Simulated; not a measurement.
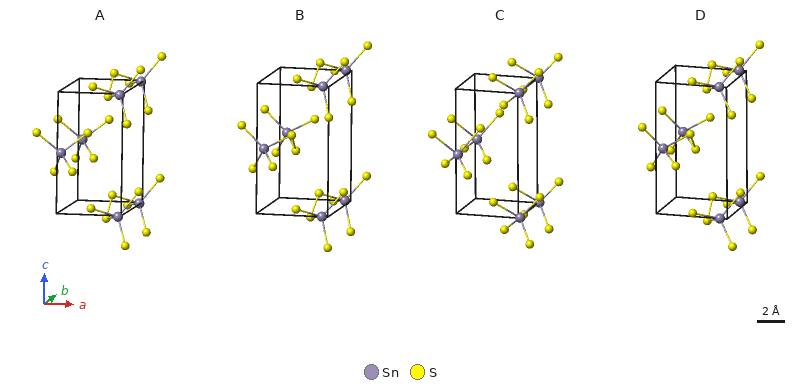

4 geometries from one relaxation of a crystal of SnS₄ (a generated structure, set up in P1) (coarse preliminary run), in shuffled order. The picture is a ball-and-stick view of the cell of the calculation, seen slightly off an axis.

These are results of an electronic-structure code, DFT PBE, scalar-relativistic, plane waves, PAW, not measurements. Settings: plane-wave cutoff 420 eV; k-point mesh 4 × 4 × 2; occupations gaussian; smearing width 0.2 eV; no spin polarisation; cell and atoms relaxed; force threshold 0.025 eV/Å; at most 60 steps.

Put them in the order of the run, from the start to the converged end.

Answer. C, A, B, D. They are steps 0, 6, 13, 20, at +8.360 eV per cell of the calculation, +2.625 eV per cell of the calculation, +0.410 eV per cell of the calculation relative to the last. The largest move relative to the cell is that of an S atom, 1.04 Å along [1 1 −1]. By element the largest moves are S 1.04 Å, Sn 0.73 Å. Cell: a 4.894 → 5.604 Å (+14.5 %), b 4.720 → 4.953 Å (+4.9 %), c 9.759 → 10.262 Å (+5.2 %), α 91.1° → 90.0°, β 89.5° → 89.8°, γ 89.6° → 90.1°. Volume +26.4 %. Some distances before and after: S–S 2.706 → 4.387 Å, S–S 3.618 → 2.054 Å, S–S 3.440 → 2.054 Å, S–S 3.361 → 2.089 Å. New near contacts form, among them: S–S (3.29 → 2.09 Å), S–S (3.36 → 2.09 Å), S–S (3.44 → 2.05 Å), S–S (3.62 → 2.05 Å). Bond angles that change, for instance: S–Sn–S 95.4° → 113.8°, S–Sn–S 103.2° → 116.2°, S–Sn–S 114.4° → 102.7°. The space group, which depends on the tolerance, stays P1 (No. 1). The energy falls by 8.360 eV per cell of the calculation in 19 accepted moves (20 points after the start). The largest force component goes from 3.7 to 0.014 eV/Å. The pressure goes from 3.21 to 0.08 GPa. The SCF was repeated once at an unchanged geometry on a basis and grid sized afresh for the cell, which shifted the energy by 22.6 meV per cell of the calculation at most.

The PBE cell relaxation behind this (10 atoms in its input) took 6.1 min of wall time on one thread of Arm Neoverse V2, with a peak memory of 0.52 GiB. The command was `dft run input.yaml --threads 1 --pin off --max-ram 2560MiB --backend cpu --events-out ev --progress --plain --runs-dir out`. The host was shared with other jobs. The program was a development build.
